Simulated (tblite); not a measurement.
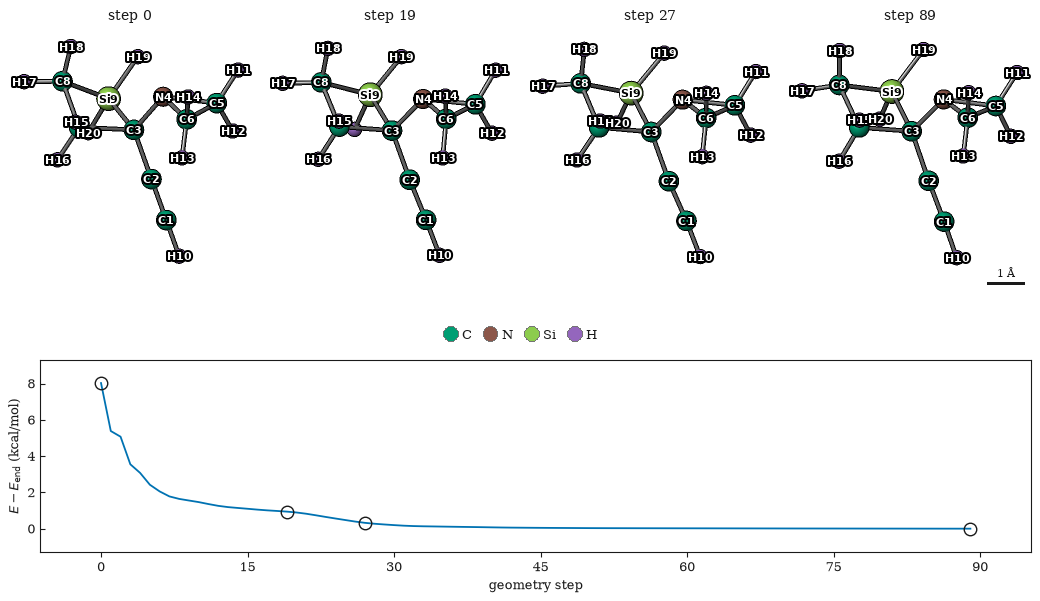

Frames of a relaxation of C$_{7}$H$_{11}$NSi, marked on the history of the run. A ball-and-stick model, seen at a tilt.

All numbers below come from GFN2-xTB geometry optimisation, gas phase (tblite 0.8.0). 

Describe the path.

Answer. An H atom moves most after the best rigid fit: 0.50 Å. By element the largest moves are H 0.50 Å, Si 0.22 Å, C 0.16 Å, N 0.13 Å. Among the contacts that change: C–C 1.600 → 1.548 Å, C–N 1.475 → 1.435 Å, C–C 1.520 → 1.480 Å, H–Si 1.495 → 1.457 Å. Bond angles that change, for instance: N–C–Si 113.7° → 104.3°, C–C–Si 113.0° → 121.5°, C–Si–H 114.5° → 119.1°. The energy falls by 8.03 kcal/mol in 89 geometry steps. From step 0 to 19: an H atom moves most (0.19 Å), energy −7.08 kcal/mol. From step 19 to 27: an H atom moves most (0.27 Å), energy −0.62 kcal/mol. From step 27 to 89: an H atom moves most (0.15 Å), energy −0.32 kcal/mol.

| step | E − E(0), kcal/mol |
| --- | --- |
| 0 | 0.00 |
| 1 | -2.64 |
| 2 | -2.96 |
| 3 | -4.48 |
| 4 | -4.95 |
| 5 | -5.60 |
| 6 | -5.97 |
| 7 | -6.25 |
| 8 | -6.38 |
| 9 | -6.47 |
| 10 | -6.56 |
| 14 | -6.88 |
| 18 | -7.05 |
| 22 | -7.29 |
| 27 | -7.70 |
| 31 | -7.86 |
| 35 | -7.91 |
| 39 | -7.94 |
| 43 | -7.97 |
| 47 | -7.99 |
| 52 | -8.00 |
| 56 | -8.00 |
| 60 | -8.01 |
| 64 | -8.01 |
| 68 | -8.01 |
| 72 | -8.02 |
| 77 | -8.02 |
| 81 | -8.02 |
| 85 | -8.02 |
| 89 | -8.03 |

Timing: the GFN2-xTB geometry optimisation behind this (20 atoms in its input) took 1.3 s on one thread of Arm Neoverse N1, with a peak memory of 0.18 GiB. The host was shared with other jobs.
